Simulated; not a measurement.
# ZrSb2S4: one candidate structure

Aim: relax ZrSb2S4 from this start, K2NiF4 type (I4/mmm, No. 139), and see where it ends.

Method: DFT PBE, scalar-relativistic, plane waves, PAW.

## 1. The structure to begin with

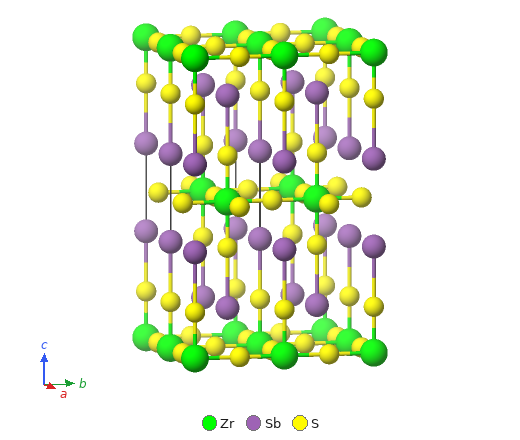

Start, viewed slightly off an axis; zirconium green, antimony purple, sulfur yellow. 2×2×1 cells are drawn. Atoms on the faces are drawn again on the opposite ones. The cell drawn here is the conventional one.

As a file:

```cif
data_structure
_symmetry_space_group_name_H-M 'P 1'
_symmetry_Int_Tables_number 1
_cell_length_a 8.0011
_cell_length_b 8.0011
_cell_length_c 8.0011
_cell_angle_alpha 147.323
_cell_angle_beta 147.323
_cell_angle_gamma 46.885
_cell_volume 148.75
loop_
_atom_site_label
_atom_site_type_symbol
_atom_site_fract_x
_atom_site_fract_y
_atom_site_fract_z
_atom_site_occupancy
Zr1 Zr 0.00000 0.00000 0.00000 1
Sb1 Sb 0.35377 0.35377 0.00000 1
Sb2 Sb 0.64623 0.64623 0.00000 1
S1 S 0.50000 0.00000 0.50000 1
S2 S 0.00000 0.50000 0.50000 1
S3 S 0.15331 0.15331 0.00000 1
S4 S 0.84669 0.84669 0.00000 1
```

## 2. A first look at the start

input.yaml reads:

```yaml
crystal:
  lattice:
    - [-2.2507707736, 2.2507707736, 7.3406648106]
    - [2.2507707736, -2.2507707736, 7.3406648106]
    - [2.2507707736, 2.2507707736, -7.3406648106]
  atoms:
    - { symbol: Zr, position: [0.0, 0.0, 0.0] }
    - { symbol: Sb, position: [0.35377, 0.35377, 0.0] }
    - { symbol: Sb, position: [0.64623, 0.64623, 0.0] }
    - { symbol: S, position: [0.5, 0.0, 0.5] }
    - { symbol: S, position: [0.0, 0.5, 0.5] }
    - { symbol: S, position: [0.15331, 0.15331, 0.0] }
    - { symbol: S, position: [0.84669, 0.84669, 0.0] }
basis:
  ecutwfc: 420
kpoints:
  mp_grid: { grid: [6, 6, 6] }
hamiltonian:
  xc: pbe
scf:
  occupations: { method: gaussian, width: 0.1 }
  lower_state_search: "off"
output:
  forces: true
  stress: true
  eigenvalues: true
```

Started as:

```bash
$ dft run input.yaml --threads 1 --pin off --max-ram 2560MiB --backend cpu --events-out ev --progress --plain --runs-dir out
```

What it wrote, cut to the lines that bear on the results:

```text
Warning: RAYON_NUM_THREADS=1 ignored (pool sized by the plan → 1); use --threads N
[...]
Pseudopotentials: kind: paw
Pseudopotential: Zr, paw, valence charge 12, recommended cutoff 420 eV (normal), Zr.paw
Pseudopotential: Sb, paw, valence charge 15, recommended cutoff 420 eV (normal), Sb.paw
Pseudopotential: S, paw, valence charge 6, recommended cutoff 420 eV (normal), S.paw
Functional definition: PBE
[...]
Crystal: 7 atoms, lattice volume = 148.750 Å³
Basis set: ecut = 420 eV, 2937 PW (Γ), FFT grids on a1+a3, a2+a3, a3, exchange–correlation on 64×64×108 points (8 copies of the dense FFT grid, shifted against one another)
Bands: 40, of which v1, the nominal top of the filled ones, is band 33 counted from 1 (32 counted from 0)
[...]
Free energy (F): -20759.706434 eV
[...]
E sigma→0 (E₀):  -20759.698825 eV
Entropy (-TS):   -0.015220 eV (-2.174 meV/atom)
Fermi energy:    10.027888 eV
[...]
--- Forces (eV/Å), atoms counted from 1 ---
  atom   1  Zr    -0.00000000     0.00000000     0.00000000
  atom   2  Sb     0.00000000     0.00000000    -0.10730867
  atom   3  Sb     0.00000000    -0.00000000     0.10730867
  atom   4  S      0.00000000     0.00000000     0.00000000
  atom   5  S     -0.00000000     0.00000000     0.00000000
  atom   6  S     -0.00000000    -0.00000000     6.17298334
  atom   7  S      0.00000000    -0.00000000    -6.17298334
[...]
--- Stress (GPa, compression-positive) ---
       21.431504      -0.000000       0.000000
       -0.000000      21.431504      -0.000000
       -0.000000      -0.000000      23.083190
  P = ⅓ Tr σ = 21.9821 GPa (219.821 kbar)
--- Band table (eV; the first three rows and the last of 30) ---
[...]
```

Run time: 12 s. Hardware: 1 thread of Arm Neoverse V1, shared host; peak memory 0.46 GiB.

From the probe: pressure 22.0 GPa, largest force 6.17 eV/Å, gap on this mesh none (metal). Stress or forces are large, so a loose relaxation on a coarse mesh comes first.

(Continued in part 2 of 3.)
